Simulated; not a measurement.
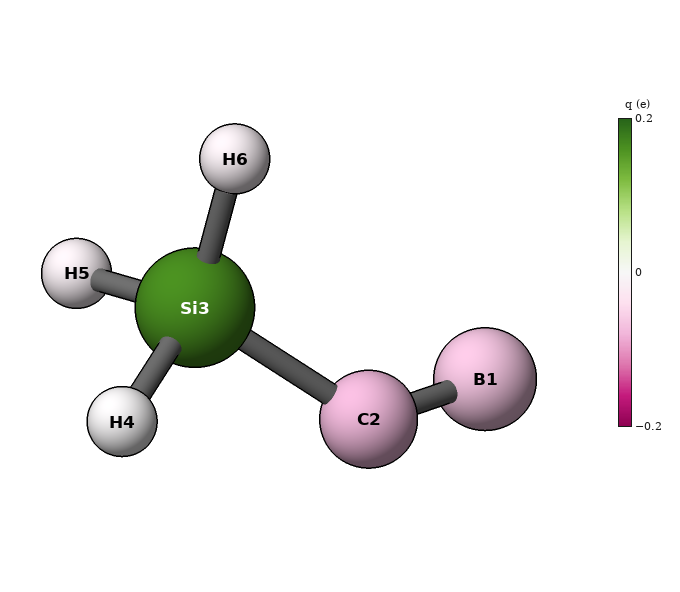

Atoms are coloured by their Mulliken charges. The computed structure is the end point of a PBE0-D4/def2-TZVP optimisation. No frequency run is at hand to confirm it as a minimum. Method: RKS PBE0-D4/def2-TZVP.

Give the Mulliken charges atom by atom.

```
atom  value (e)
  B1      −0.06
  C2      −0.08
 Si3       0.16
  H4       0.00
  H5      −0.01
  H6      −0.01
```

Mulliken values depend strongly on the basis set and can even reverse the polarity of a bond.

The PBE0-D4/def2-TZVP run behind this (6 atoms in its input) took 16 s (wall time) on 2 threads of Arm Neoverse V2. The host was shared, and the program was a development build.
